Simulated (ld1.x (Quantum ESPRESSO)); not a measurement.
**Run report: Hf, pseudopotential generation**

- system: hafnium (Hf, Z = 72), core [Kr] 4d10, reference valence 4f14 5s2 5p6 5d2 6s0 6p0 (an ion of charge +2), valence charge 26.
- method: RRKJ potential, LDA (PZ), fully relativistic, made with ld1.x (Quantum ESPRESSO) 7.5

## The input
```
 &input
   title='Hf', zed=72., rel=2, dft='PZ', iswitch=3,
   config='[Xe] 4f14 5d2 6s0 6p0', rel_dist='average',
   nld=7, rlderiv=2.85, eminld=-8.0, emaxld=5.0, deld=0.04
 /
 &inputp
   pseudotype=2, tm=.false., rho0=0.01, lloc=2,
   nlcc=.true., new_core_ps=.true., rcore=0.35,
   file_pseudopw='Hf.UPF', file_wfcaegen='ae.wfc', file_wfcncgen='nc.wfc', file_beta='beta', file_chi='chi'
 /
4
5S  1  0   2.00   0.00  1.70  1.70  0.0
5P  2  1   6.00   0.00  1.25  1.25  0.0
4F  4  3  14.00   0.00  0.65  0.65  0.0
5D  3  2   2.00   0.00  2.60  2.60  0.0
 &test
   configts(1)='4f14 5s2 5p6 5d2 6s0 6p0'
 /
```

Hardware: 1 CPU thread, shared host.

Command:
```bash
ld1.x < Hf.in > Hf.out
```

## Log
```
     Program LD1 v.7.5
     --------------------------- All-electron run ----------------------------

     Hf
     dirac relativistic calculation

     atomic number is 72.00
     dft =PZ   lsd =0 sic =0 latt =0  beta=0.20 tr2=1.0E-14
     Exchange-correlation= PZ
                           (   1   1   0   0   0   0   0)
     mesh =1271 r(mesh) =  99.31870 a.u. xmin = -7.00 dx = 0.01250
     1 Ry =  13.60569312 eV, c = 137.03599908

     n l j   nl                  e(Ry)          e(Ha)          e(eV)
     Spin orbit split results
     1 0 0.5 1S 1( 2.00)     -4789.2115     -2394.6057    -65160.5416
     2 0 0.5 2S 1( 2.00)      -819.5349      -409.7674    -11150.3399
     2 1 0.5 2P 1( 2.00)      -782.9881      -391.4941    -10653.0964
     2 1 1.5 2P 1( 4.00)      -695.4780      -347.7390     -9462.4607
     3 0 0.5 3S 1( 2.00)      -187.5461       -93.7731     -2551.6948
     3 1 0.5 3P 1( 2.00)      -171.3164       -85.6582     -2330.8786
     3 1 1.5 3P 1( 4.00)      -152.5682       -76.2841     -2075.7961
     4 0 0.5 4S 1( 2.00)       -38.6270       -19.3135      -525.5477
     4 1 0.5 4P 1( 2.00)       -31.9809       -15.9905      -435.1228
     4 1 1.5 4P 1( 4.00)       -27.6738       -13.8369      -376.5206
     3 2 1.5 3D 1( 4.00)      -125.0147       -62.5073     -1700.9116
     3 2 2.5 3D 1( 6.00)      -120.9224       -60.4612     -1645.2337
     5 0 0.5 5S 1( 2.00)        -6.0429        -3.0214       -82.2174
     5 1 0.5 5P 1( 2.00)        -4.1544        -2.0772       -56.5239
     5 1 1.5 5P 1( 4.00)        -3.5759        -1.7880       -48.6528
     4 2 1.5 4D 1( 4.00)       -16.7337        -8.3669      -227.6741
     4 2 2.5 4D 1( 6.00)       -15.9449        -7.9725      -216.9421
     4 3 2.5 4F 1( 6.00)        -2.4381        -1.2191       -33.1721
     4 3 3.5 4F 1( 8.00)        -2.3096        -1.1548       -31.4233
     5 2 1.5 5D 1( 0.80)        -1.2761        -0.6380       -17.3621
     5 2 2.5 5D 1( 1.20)        -1.2333        -0.6166       -16.7797
     6 0 0.5 6S 1( 0.00)        -1.3077        -0.6539       -17.7927
     6 1 0.5 6P 1( 0.00)        -0.9409        -0.4705       -12.8017
     6 1 1.5 6P 1( 0.00)        -0.8719        -0.4359       -11.8624
     Averaged results
     1 0     1S 1( 2.00)     -4789.2115     -2394.6057    -65160.5416
     2 0     2S 1( 2.00)      -819.5349      -409.7674    -11150.3399
     2 1     2P 1( 6.00)      -724.6481      -362.3240     -9859.3393
     3 0     3S 1( 2.00)      -187.5461       -93.7731     -2551.6948
     3 1     3P 1( 6.00)      -158.8176       -79.4088     -2160.8236
     4 0     4S 1( 2.00)       -38.6270       -19.3135      -525.5477
     4 1     4P 1( 6.00)       -29.1095       -14.5547      -396.0546
     3 2     3D 1(10.00)      -122.5593       -61.2797     -1667.5049
     5 0     5S 1( 2.00)        -6.0429        -3.0214       -82.2174
     5 1     5P 1( 6.00)        -3.7688        -1.8844       -51.2765
     4 2     4D 1(10.00)       -16.2605        -8.1302      -221.2349
     4 3     4F 1(14.00)        -2.3647        -1.1823       -32.1728
     5 2     5D 1( 2.00)        -1.2504        -0.6252       -17.0127
     6 0     6S 1( 0.00)        -1.3077        -0.6539       -17.7927
     6 1     6P 1( 0.00)        -0.8949        -0.4474       -12.1755

     final scf error:  1.9E-15 reached in  35 iterations

     Etot =  -30175.619003 Ry,  -15087.809502 Ha, -410560.211957 eV

     Ekin =   33752.888176 Ry,   16876.444088 Ha,  459231.438544 eV
     Encl =  -75096.482723 Ry,  -37548.241361 Ha,-1021739.698541 eV
     Eh   =   11768.380738 Ry,    5884.190369 Ha,  160116.976873 eV
     Exc  =    -600.405195 Ry,    -300.202598 Ha,   -8168.928833 eV

     normalization and overlap integrals

     s(1S/1S) =  1.000000  <r> =   0.0190  <r2> =    0.0005  r(max) =   0.0120
     s(2S/2S) =  1.000000  <r> =   0.0798  <r2> =    0.0076  r(max) =   0.0679
     s(2P/2P) =  1.000000  <r> =   0.0661  <r2> =    0.0054  r(max) =   0.0516
     s(2P/2P) =  1.000000  <r> =   0.0739  <r2> =    0.0066  r(max) =   0.0577
     s(3S/3S) =  1.000000  <r> =   0.2084  <r2> =    0.0498  r(max) =   0.1917
     s(3P/3P) =  1.000000  <r> =   0.1982  <r2> =    0.0458  r(max) =   0.1801
     s(3P/3P) =  1.000000  <r> =   0.2126  <r2> =    0.0524  r(max) =   0.1941
     s(4S/4S) =  1.000000  <r> =   0.4684  <r2> =    0.2480  r(max) =   0.4375
     s(4P/4P) =  1.000000  <r> =   0.4747  <r2> =    0.2569  r(max) =   0.4375
     s(4P/4P) =  1.000000  <r> =   0.5079  <r2> =    0.2937  r(max) =   0.4657
     s(3D/3D) =  1.000000  <r> =   0.1864  <r2> =    0.0408  r(max) =   0.1531
     s(3D/3D) =  1.000000  <r> =   0.1908  <r2> =    0.0427  r(max) =   0.1570
     s(5S/5S) =  1.000000  <r> =   1.1350  <r2> =    1.4504  r(max) =   1.0109
     s(5P/5P) =  1.000000  <r> =   1.2637  <r2> =    1.8143  r(max) =   1.1033
     s(5P/5P) =  1.000000  <r> =   1.3726  <r2> =    2.1414  r(max) =   1.1893
     s(4D/4D) =  1.000000  <r> =   0.5287  <r2> =    0.3247  r(max) =   0.4657
     s(4D/4D) =  1.000000  <r> =   0.5403  <r2> =    0.3390  r(max) =   0.4775
     s(4F/4F) =  1.000000  <r> =   0.6698  <r2> =    0.5799  r(max) =   0.4486
     s(4F/4F) =  1.000000  <r> =   0.6825  <r2> =    0.6043  r(max) =   0.4542
     s(5D/5D) =  1.000000  <r> =   2.0747  <r2> =    5.0667  r(max) =   1.6255
     s(5D/5D) =  1.000000  <r> =   2.1354  <r2> =    5.3634  r(max) =   1.6667
     s(6S/6S) =  1.000000  <r> =   2.9693  <r2> =    9.8648  r(max) =   2.6468
     s(6P/6P) =  1.000000  <r> =   3.5362  <r2> =   14.0259  r(max) =   3.1529
     s(6P/6P) =  1.000000  <r> =   3.7664  <r2> =   15.8963  r(max) =   3.3985

     ------------------------ End of All-electron run ------------------------

     --------------------- Generating NC pseudopotential ---------------------

      Generating local pot.: lloc=2, j= 1.50, matching radius rcloc =   2.6000

      Generating local pot.: lloc=2, j= 2.50, matching radius rcloc =   2.6000

      Computing core charge for nlcc:

       r > 0.35 : true rho core
      Core charge pseudized with two Bessel functions
      Integrated core pseudo-charge :  25.33

     Fully relativistic calculation: |psi|^2

     Wfc 5S LC norm =  0.99962638 SC norm =  0.00037360 missing  0.00000003

     Wfc 5P LC norm =  0.99970009 SC norm =  0.00029986 missing  0.00000005

     Wfc 5P LC norm =  0.99974431 SC norm =  0.00025541 missing  0.00000028

     Wfc 4F LC norm =  0.99915469 SC norm =  0.00084531 missing  0.00000000

     Wfc 4F LC norm =  0.99917562 SC norm =  0.00082434 missing  0.00000004

      Wfc   5S  rcut= 1.688  Estimated cut-off energy=       18.95 Ry
      Using 4 Bessel functions for this wfc, rho(0) = 0.010
      This function has    0 nodes for 0 < r <    1.688

      Wfc   5P  rcut= 1.250  Estimated cut-off energy=      112.75 Ry
     l=   1 Node at 0.26536047
      This function has    1 nodes for 0 < r <    1.250

 %%%%%%%%%%%%%%%%%%%%%%%%%%%%%%%%%%%%%%%%%%%%%%%%%%%%%%%%%%%%%%%%%%%%%%%%%%%%%%
     Error in routine compute_phi (1):
     phi has nodes before r_c
 %%%%%%%%%%%%%%%%%%%%%%%%%%%%%%%%%%%%%%%%%%%%%%%%%%%%%%%%%%%%%%%%%%%%%%%%%%%%%%

     stopping ...
```

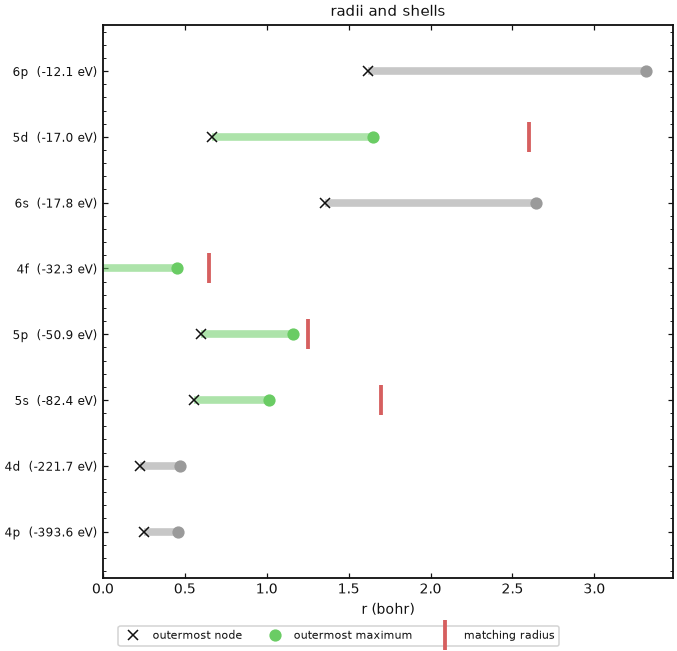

*Outer shells of the all-electron reference atom: each bar runs from the outermost node (or the nucleus) to the outermost maximum of u(r); the tick is the radius chosen for the pseudo-wave. Shells without a tick have no pseudo-wave of their own. Levels, nodes and maxima are from ld1.x, scalar-relativistic.*

- Radii against the shells: 5s: 1.70 bohr, outside the maximum; 5p: 1.25 bohr, outside the maximum; 4f: 0.65 bohr, outside the maximum; 5d: 2.60 bohr, outside the maximum.

## What the run reported

```
quantity                value
 outcome  ended with an error
```

## What went wrong

The generator stopped with the message “compute_phi: phi has nodes before r_c”. In words: the RRKJ expansion in Bessel functions gave a pseudo-wave with a node inside its radius.

Cost: the calculation behind this lasted 0.22 s of wall time on one thread (processor not recorded).
